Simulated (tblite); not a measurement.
**Geometry relaxation of Si$_{4}$H$_{9}$Cl$_{2}$ (charge −1) (part 1 of 2)**

System: Si$_{4}$H$_{9}$Cl$_{2}$, charge −1.
Method: GFN2-xTB geometry optimisation, gas phase (tblite 0.8.0).

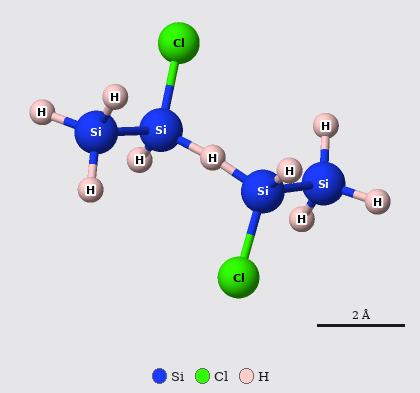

The starting structure (ball-and-stick view, seen at a tilt).

Key numbers:

| quantity | value |
| --- | --- |
| outcome | converged |
| total energy | −568.0986 eV |
| hardware | 1 CPU thread, shared host |
| wall time | 13 s |
| peak memory | 0.17 GiB |

The input:
```
{"job": {"kind": "relax", "xc": "GFN2-xTB", "basis": "xTB"}, "charge": -1, "multiplicity": 1}
Si    -2.407958     1.498182    -0.080253
Si    -1.622009     2.069013     1.936884
Cl    -4.436023     1.992666    -0.216950
H     -1.668397     2.155624    -1.067786
H     -2.256130     0.090711    -0.264482
Si    -2.256387    -1.345401    -0.255276
Si    -2.975772    -2.081545    -2.225548
Cl    -0.284585    -2.063181     0.108418
H     -3.124101    -1.796028     0.767387
H     -0.415515     1.377910     2.204238
H     -2.610139     1.691573     2.909971
H     -1.403198     3.431396     1.980273
H     -3.151581    -3.497471    -2.162385
H     -2.017763    -1.754244    -3.216481
H     -4.206896    -1.455531    -2.531379
```

The first line tells a small driver script what to run in tblite; the rest is the geometry in Å.

Launched with:
```bash
OMP_NUM_THREADS=1 python <driver script> task.json out
```

The program's output:
```
step      E/eV     max force
  0    -563.52958    5.731
  1    -564.44636    3.325
  2    -565.15010    1.407
  3    -565.46514    0.940
  4    -565.68766    0.890
  5    -565.82155    0.843
  6    -565.92424    0.680
  7    -566.10671    0.875
  8    -566.30301    0.968
  9    -566.50252    0.949
 10    -566.57974    0.876
 11    -566.71898    0.867
 12    -566.80352    0.692
 13    -566.84933    0.558
 14    -566.89783    0.447
 15    -566.93917    0.435
 16    -566.97483    0.558
 17    -567.01788    0.445
 18    -567.05141    0.365
 19    -567.07758    0.426
 20    -567.10477    0.407
 21    -567.12802    0.344
 22    -567.14747    0.334
 23    -567.16291    0.257
 24    -567.17694    0.303
 25    -567.19355    0.443
 26    -567.21796    0.460
 27    -567.25193    0.591
 28    -567.28285    0.559
 29    -567.32159    0.557
 30    -567.36009    0.562
 31    -567.38907    0.521
 32    -567.41727    0.586
 33    -567.43777    0.554
 34    -567.45752    0.344
 35    -567.47155    0.220
 36    -567.47795    0.173
 37    -567.48521    0.211
 38    -567.48997    0.223
 39    -567.49629    0.190
 40    -567.50121    0.146
 41    -567.50380    0.081
 42    -567.50515    0.096
 43    -567.50680    0.101
 44    -567.50844    0.095
 45    -567.50971    0.082
 46    -567.51050    0.068
 47    -567.51110    0.058
 48    -567.51163    0.056
 49    -567.51203    0.039
 50    -567.51231    0.035
 51    -567.51259    0.041
 52    -567.51295    0.067
 53    -567.51339    0.076
 54    -567.51375    0.054
 55    -567.51396    0.027
 56    -567.51410    0.023
 57    -567.51425    0.032
 58    -567.51444    0.038
 59    -567.51469    0.048
 60    -567.51495    0.048
 61    -567.51517    0.032
 62    -567.51533    0.034
 63    -567.51545    0.024
 64    -567.51555    0.027
 65    -567.51567    0.032
 66    -567.51584    0.042
 67    -567.51613    0.053
 68    -567.51664    0.066
 69    -567.51739    0.072
 70    -567.51809    0.064
 71    -567.51862    0.058
 72    -567.51919    0.066
 73    -567.52003    0.103
 74    -567.52174    0.158
 75    -567.52466    0.218
 76    -567.52873    0.251
 77    -567.53426    0.222
 78    -567.53924    0.155
 79    -567.54407    0.279
 80    -567.55107    0.207
 81    -567.56444    0.244
 82    -567.57913    0.179
 83    -567.58691    0.285
 84    -567.59858    0.441
 85    -567.60701    0.221
 86    -567.61468    0.188
 87    -567.62625    0.194
 88    -567.64694    0.348
 89    -567.67773    0.568
 90    -567.70630    0.725
 91    -567.70445    0.863
 92    -567.75031    0.540
 93    -567.76920    0.452
 94    -567.78990    0.289
 95    -567.80432    0.313
 96    -567.81478    0.268
 97    -567.83102    0.269
 98    -567.85212    0.311
 99    -567.86725    0.353
100    -567.88830    0.398
101    -567.90744    0.389
102    -567.92807    0.319
103    -567.94645    0.312
104    -567.96341    0.340
105    -567.97904    0.272
106    -567.99196    0.256
107    -568.00074    0.252
108    -568.00847    0.302
109    -568.01658    0.259
110    -568.02366    0.260
111    -568.02803    0.179
112    -568.03175    0.151
113    -568.03514    0.137
114    -568.03787    0.132
115    -568.04001    0.124
116    -568.04225    0.132
117    -568.04485    0.155
118    -568.04737    0.128
119    -568.04923    0.120
120    -568.05057    0.080
121    -568.05176    0.084
122    -568.05282    0.076
123    -568.05374    0.076
124    -568.05458    0.083
125    -568.05554    0.066
126    -568.05667    0.068
127    -568.05768    0.079
128    -568.05839    0.065
129    -568.05895    0.058
130    -568.05963    0.060
131    -568.06064    0.087
132    -568.06191    0.115
133    -568.06314    0.102
134    -568.06409    0.083
135    -568.06493    0.083
136    -568.06581    0.088
137    -568.06674    0.084
138    -568.06774    0.077
139    -568.06905    0.107
140    -568.07047    0.122
141    -568.07189    0.099
142    -568.07297    0.076
143    -568.07365    0.048
144    -568.07408    0.042
145    -568.07449    0.055
146    -568.07492    0.051
147    -568.07541    0.040
148    -568.07579    0.045
149    -568.07611    0.057
150    -568.07648    0.074
151    -568.07698    0.071
152    -568.07747    0.043
153    -568.07784    0.049
154    -568.07813    0.055
155    -568.07850    0.058
156    -568.07915    0.077
157    -568.08020    0.088
158    -568.08121    0.061
159    -568.08184    0.053
160    -568.08223    0.053
161    -568.08263    0.065
162    -568.08309    0.077
163    -568.08365    0.074
164    -568.08410    0.060
165    -568.08454    0.050
166    -568.08488    0.042
167    -568.08514    0.039
168    -568.08539    0.035
169    -568.08571    0.035
170    -568.08604    0.041
171    -568.08637    0.046
172    -568.08664    0.040
173    -568.08683    0.037
174    -568.08701    0.034
175    -568.08721    0.034
176    -568.08743    0.038
177    -568.08767    0.036
178    -568.08794    0.035
179    -568.08820    0.042
180    -568.08846    0.048
181    -568.08876    0.042
182    -568.08915    0.048
183    -568.08964    0.051
184    -568.08994    0.069
185    -568.09047    0.106
186    -568.09092    0.070
187    -568.09167    0.038
188    -568.09212    0.052
189    -568.09281    0.071
190    -568.09332    0.067
191    -568.09376    0.050
192    -568.09415    0.046
193    -568.09454    0.054
194    -568.09484    0.047
195    -568.09504    0.047
196    -568.09520    0.032
197    -568.09535    0.027
198    -568.09551    0.032
199    -568.09564    0.025
200    -568.09576    0.025
201    -568.09576    0.025
202    -568.09751    0.037
203    -568.09785    0.025
204    -568.09825    0.046
205    -568.09802    0.074
206    -568.09853    0.018
207    -568.09844    0.041
208    -568.09859    0.002
```

Trajectory as extended XYZ (Å, eV, eV/Å), 27 frames, from step=0 to step=208:
```
15
Properties=species:S:1:pos:R:3:forces:R:3 step=0 energy=-563.52958
Si   -2.4080    1.4982   -0.0803   -1.1370   5.3590   1.6800
Si   -1.6220    2.0690    1.9369   -1.0380  -1.0650  -0.9320
Cl   -4.4360    1.9927   -0.2169   -0.1370   0.2850  -0.1790
H    -1.6684    2.1556   -1.0678    0.4320   0.9170  -1.1970
H    -2.2561    0.0907   -0.2645    0.2350  -0.0890  -0.2500
Si   -2.2564   -1.3454   -0.2553    1.1220  -5.3570  -1.2060
Si   -2.9758   -2.0815   -2.2255    0.1260  -0.4530   1.2130
Cl   -0.2846   -2.0632    0.1084    0.0630  -0.5490   0.3110
H    -3.1241   -1.7960    0.7674   -0.3250  -0.2720   1.0140
H    -0.4155    1.3779    2.2042    0.9760  -0.4630   0.2070
H    -2.6101    1.6916    2.9100   -0.3870  -0.0260   0.6320
H    -1.4032    3.4314    1.9803    0.5250   2.1110   0.6540
H    -3.1516   -3.4975   -2.1624   -0.2500  -0.8950  -0.6330
H    -2.0178   -1.7542   -3.2165    0.7520   0.1140  -0.9880
H    -4.2069   -1.4555   -2.5314   -0.9560   0.3830  -0.3270
15
Properties=species:S:1:pos:R:3:forces:R:3 step=8 energy=-566.30301
Si   -2.3792    2.0285   -0.1043   -0.4180  -0.7590  -0.1840
Si   -1.6540    2.2327    2.0148   -0.2440   0.1270  -0.1540
Cl   -4.5845    2.0979   -0.3370    0.8460   0.2130   0.0140
H    -1.7421    2.4619   -1.3551   -0.3520   0.3940   0.2290
H    -2.2315    0.1247   -0.2631   -0.0060   0.1220   0.0360
Si   -2.2887   -1.8127   -0.2132    0.7200   0.6440   0.0690
Si   -2.9665   -2.2784   -2.2970   -0.0060  -0.5240   0.2180
Cl   -0.1476   -2.2503    0.2552   -0.8790  -0.0910  -0.1150
H    -3.0353   -1.9881    1.0277    0.1700  -0.4600   0.0210
H    -0.4435    1.4255    2.2112    0.0640   0.0200  -0.0760
H    -2.5848    1.7442    3.0570    0.0760   0.2380  -0.1420
H    -1.2254    3.5980    2.3520    0.0760   0.1530   0.3840
H    -3.3123   -3.7050   -2.5676   -0.0220   0.1420  -0.3480
H    -2.0387   -1.8381   -3.3495    0.0400  -0.1510   0.0060
H    -4.2023   -1.5271   -2.5446   -0.0650  -0.0680   0.0410
15
Properties=species:S:1:pos:R:3:forces:R:3 step=16 energy=-566.97483
Si   -2.3607    2.0129   -0.1336    0.1540  -0.0470  -0.0780
Si   -1.6428    2.3940    1.9929   -0.3060   0.2240   0.0200
Cl   -4.4226    2.2310   -0.3961   -0.1560   0.1360   0.0930
H    -1.9330    2.7844   -1.3266    0.0500   0.1160   0.3530
H    -2.2238    0.1996   -0.2558    0.0220   0.0090  -0.0480
Si   -2.2474   -1.8209   -0.2161   -0.2800   0.3220   0.0260
Si   -2.9724   -2.4570   -2.2545    0.0700  -0.5510  -0.0510
Cl   -0.3022   -2.4006    0.2980    0.3220  -0.2680  -0.0250
H    -2.8882   -2.2838    1.0393   -0.0780  -0.2180  -0.2590
H    -0.4954    1.5141    2.1393    0.3680  -0.1350  -0.0120
H    -2.5690    1.8967    3.0342   -0.0720   0.0830  -0.1450
H    -1.1612    3.6386    2.6482   -0.0350   0.0470  -0.0980
H    -3.3936   -3.7593   -2.8925    0.0630   0.1270   0.1720
H    -2.0607   -1.9876   -3.3091    0.2030   0.0300   0.0030
H    -4.1636   -1.6484   -2.4810   -0.3260   0.1260   0.0490
15
Properties=species:S:1:pos:R:3:forces:R:3 step=24 energy=-567.17694
Si   -2.3599    2.0288   -0.1267    0.1120   0.0920  -0.0060
Si   -1.6175    2.4309    1.9963   -0.2130   0.1340  -0.0450
Cl   -4.4290    2.3547   -0.3174    0.0700   0.0250   0.0570
H    -1.8900    3.0258   -1.1148   -0.0220  -0.0520   0.0720
H    -2.2095    0.2813   -0.2971   -0.0490   0.2460  -0.0330
Si   -2.2454   -1.8327   -0.2354   -0.0520  -0.1140  -0.0120
Si   -2.9901   -2.5252   -2.2534    0.0850  -0.2880   0.0460
Cl   -0.2765   -2.5873    0.2326   -0.0530  -0.0840  -0.0630
H    -2.9503   -2.5362    0.8597   -0.0110  -0.0800   0.0200
H    -0.4176    1.5854    2.1026   -0.0510   0.0630   0.1550
H    -2.6601    1.9821    2.9450    0.2160  -0.0120   0.0180
H    -1.1899    3.7150    2.6234   -0.0410  -0.1410  -0.1310
H    -3.3946   -3.8341   -2.8874    0.0840   0.2540   0.1400
H    -1.9799   -2.0501   -3.2257   -0.1630   0.0080  -0.1070
H    -4.2262   -1.7247   -2.4149    0.0880  -0.0510  -0.1120
15
Properties=species:S:1:pos:R:3:forces:R:3 step=32 energy=-567.41727
Si   -2.3452    2.1308   -0.1334   -0.0810  -0.4370   0.3820
Si   -1.6233    2.4796    2.0095   -0.1320   0.1110   0.3440
Cl   -4.3690    2.4743   -0.2256   -0.1730   0.0350  -0.0310
H    -1.8598    3.2064   -0.9709    0.1760   0.2080  -0.4230
H    -2.2365    0.6591   -0.3928    0.0500   0.2520  -0.1830
Si   -2.3014   -1.9727   -0.1952    0.3140   0.3390  -0.2360
Si   -2.9590   -2.6368   -2.2394   -0.0650  -0.1280  -0.1230
Cl   -0.2615   -2.8541    0.1432   -0.1570   0.0100  -0.0110
H    -2.9953   -2.8400    0.7573   -0.1690  -0.3370   0.3390
H    -0.4071    1.7023    2.1987    0.1210  -0.0940   0.1000
H    -2.6417    2.0267    2.9765    0.1740   0.0580  -0.0140
H    -1.2366    3.8121    2.5399   -0.1060  -0.0980  -0.1530
H    -3.3726   -3.9267   -2.8815    0.0840   0.1170   0.0430
H    -2.0263   -2.1093   -3.2654   -0.0690  -0.0200  -0.0010
H    -4.2012   -1.8379   -2.4344    0.0310  -0.0170  -0.0330
15
Properties=species:S:1:pos:R:3:forces:R:3 step=40 energy=-567.50121
Si   -2.3618    2.2055   -0.0854   -0.0440  -0.0480   0.0280
Si   -1.6146    2.4787    2.0759   -0.1110   0.0600   0.0260
Cl   -4.3926    2.5328   -0.1989    0.0620   0.0400   0.0250
H    -1.8308    3.2223   -1.0054   -0.0080   0.0160  -0.0090
H    -2.2104    0.8219   -0.5303    0.0360  -0.0520  -0.0840
Si   -2.3035   -2.0070   -0.1849   -0.0620  -0.0560   0.0430
Si   -2.9525   -2.6752   -2.2330   -0.0580   0.0480  -0.1240
Cl   -0.3016   -2.9518    0.1123    0.0530  -0.0030   0.0180
H    -2.9941   -2.9706    0.7477    0.0250   0.0710  -0.0310
H    -0.3820    1.7208    2.2881   -0.0100   0.0270   0.0370
H    -2.6074    2.0414    3.0686    0.1070   0.0480   0.0010
H    -1.2883    3.8694    2.4670   -0.0190  -0.1050  -0.0220
H    -3.3374   -3.9598   -2.8818    0.0090  -0.0080   0.0130
H    -2.0650   -2.1366   -3.2951    0.0320   0.0020   0.0470
H    -4.1944   -1.8781   -2.4582   -0.0120  -0.0390   0.0310
15
Properties=species:S:1:pos:R:3:forces:R:3 step=48 energy=-567.51163
Si   -2.3618    2.1855   -0.0904    0.0210  -0.0220   0.0160
Si   -1.6290    2.4701    2.0756   -0.0280   0.0340   0.0340
Cl   -4.3816    2.5596   -0.1787    0.0030  -0.0070   0.0030
H    -1.8312    3.2188   -0.9944    0.0090   0.0290   0.0050
H    -2.1924    0.8239   -0.5927   -0.0130  -0.0130  -0.0160
Si   -2.3121   -2.0112   -0.1891   -0.0140  -0.0270   0.0350
Si   -2.9594   -2.6701   -2.2419   -0.0140  -0.0110  -0.0220
Cl   -0.2991   -2.9593    0.1094    0.0040   0.0150   0.0030
H    -2.9982   -2.9749    0.7393    0.0050   0.0350  -0.0060
H    -0.3883    1.7404    2.3180    0.0440  -0.0290  -0.0020
H    -2.5823    2.0555    3.1105    0.0020   0.0110  -0.0140
H    -1.3054    3.8643    2.4413   -0.0200  -0.0120  -0.0280
H    -3.3270   -3.9661   -2.8763    0.0040   0.0090  -0.0230
H    -2.0529   -2.1297   -3.2863   -0.0290   0.0110   0.0210
H    -4.2159   -1.8931   -2.4576    0.0270  -0.0240  -0.0050
15
Properties=species:S:1:pos:R:3:forces:R:3 step=56 energy=-567.51410
Si   -2.3503    2.1671   -0.0897   -0.0010   0.0060   0.0040
Si   -1.6276    2.4604    2.0799   -0.0170   0.0100  -0.0110
Cl   -4.3687    2.5554   -0.1682   -0.0150  -0.0120   0.0010
H    -1.8257    3.2222   -0.9748    0.0150   0.0050   0.0050
H    -2.1968    0.8148   -0.6203    0.0060   0.0110   0.0040
Si   -2.3186   -2.0088   -0.1882   -0.0080  -0.0100   0.0100
Si   -2.9614   -2.6761   -2.2400   -0.0120   0.0050  -0.0180
Cl   -0.2973   -2.9446    0.1111   -0.0160   0.0120   0.0090
H    -3.0064   -2.9604    0.7480    0.0110   0.0020   0.0050
H    -0.3810    1.7383    2.3247    0.0120  -0.0010   0.0130
H    -2.5808    2.0620    3.1214    0.0120  -0.0010  -0.0190
H    -1.3219    3.8666    2.4125    0.0050  -0.0180  -0.0050
H    -3.3198   -3.9659   -2.8918    0.0160  -0.0030  -0.0140
H    -2.0619   -2.1113   -3.2755    0.0060   0.0010   0.0020
H    -4.2183   -1.9060   -2.4625   -0.0140  -0.0080   0.0140
15
Properties=species:S:1:pos:R:3:forces:R:3 step=64 energy=-567.51555
Si   -2.3482    2.1644   -0.0924    0.0110   0.0200   0.0150
Si   -1.6227    2.4551    2.0764   -0.0170  -0.0010  -0.0040
Cl   -4.3696    2.5421   -0.1650    0.0110  -0.0040  -0.0070
H    -1.8150    3.2306   -0.9609   -0.0170  -0.0070  -0.0020
H    -2.1917    0.8188   -0.6340    0.0110  -0.0040  -0.0070
Si   -2.3343   -2.0110   -0.1902    0.0040   0.0040   0.0120
Si   -2.9668   -2.6831   -2.2435   -0.0030   0.0120  -0.0050
Cl   -0.3090   -2.9260    0.1238    0.0020   0.0110   0.0020
H    -3.0028   -2.9566    0.7633   -0.0180  -0.0100  -0.0110
H    -0.3745    1.7400    2.3360    0.0020   0.0000  -0.0020
H    -2.5768    2.0627    3.1186    0.0050  -0.0060  -0.0090
H    -1.3230    3.8643    2.3980    0.0130  -0.0010   0.0050
H    -3.3021   -3.9662   -2.9217    0.0020  -0.0060   0.0040
H    -2.0658   -2.0972   -3.2673   -0.0080   0.0140   0.0080
H    -4.2342   -1.9242   -2.4543    0.0030  -0.0220  -0.0010
15
Properties=species:S:1:pos:R:3:forces:R:3 step=72 energy=-567.51919
Si   -2.3272    2.1593   -0.0920    0.0060   0.0160  -0.0440
Si   -1.6068    2.4455    2.0784   -0.0110  -0.0530  -0.0390
Cl   -4.3539    2.4948   -0.1770   -0.0020  -0.0090   0.0150
H    -1.8250    3.2520   -0.9464    0.0100   0.0150   0.0020
H    -2.1379    0.8418   -0.6806    0.0160  -0.0160   0.0040
Si   -2.3911   -2.0039   -0.1765   -0.0070   0.0050  -0.0180
Si   -2.9726   -2.6918   -2.2405   -0.0150   0.0270  -0.0030
Cl   -0.3347   -2.8428    0.1643   -0.0060   0.0120   0.0070
H    -3.0431   -2.9769    0.7580   -0.0130  -0.0340   0.0180
H    -0.3565    1.7426    2.3565    0.0080  -0.0330  -0.0140
H    -2.5740    2.0386    3.1031    0.0260   0.0470   0.0070
H    -1.2927    3.8557    2.3761   -0.0360   0.0170   0.0450
H    -3.2303   -3.9670   -2.9698    0.0460  -0.0030   0.0270
H    -2.0978   -2.0104   -3.2303   -0.0440  -0.0060  -0.0040
H    -4.2929   -2.0239   -2.4368    0.0210   0.0150  -0.0050
15
Properties=species:S:1:pos:R:3:forces:R:3 step=80 energy=-567.55107
Si   -2.2419    2.0667   -0.1560   -0.0280  -0.1790   0.0180
Si   -1.5441    2.3289    2.0255    0.1740   0.0440   0.1030
Cl   -4.2891    2.2238   -0.2226    0.0450  -0.0150  -0.0110
H    -1.8492    3.2375   -0.9665    0.0390   0.0690   0.0160
H    -1.8895    0.8281   -0.8241   -0.0030   0.1000  -0.0400
Si   -2.6370   -1.8829   -0.1067   -0.0500  -0.0270   0.0100
Si   -2.9993   -2.6277   -2.2061    0.0620   0.0350  -0.0200
Cl   -0.4732   -2.3824    0.3370   -0.0810   0.0060   0.0010
H    -3.2062   -2.9753    0.7545    0.0760  -0.0280   0.0350
H    -0.2998    1.6325    2.3843   -0.1290   0.0640  -0.1320
H    -2.5082    1.9788    3.0672   -0.1010  -0.0590   0.0250
H    -1.2577    3.7511    2.3431    0.0140  -0.0780  -0.0640
H    -2.8453   -3.8863   -3.0120   -0.0150   0.1720   0.1060
H    -2.3495   -1.6426   -3.1149   -0.0170  -0.0790  -0.0430
H    -4.4466   -2.3366   -2.4160    0.0140  -0.0260  -0.0050
```

Hardware: one thread of Arm Neoverse V1. The machine was shared with other jobs.
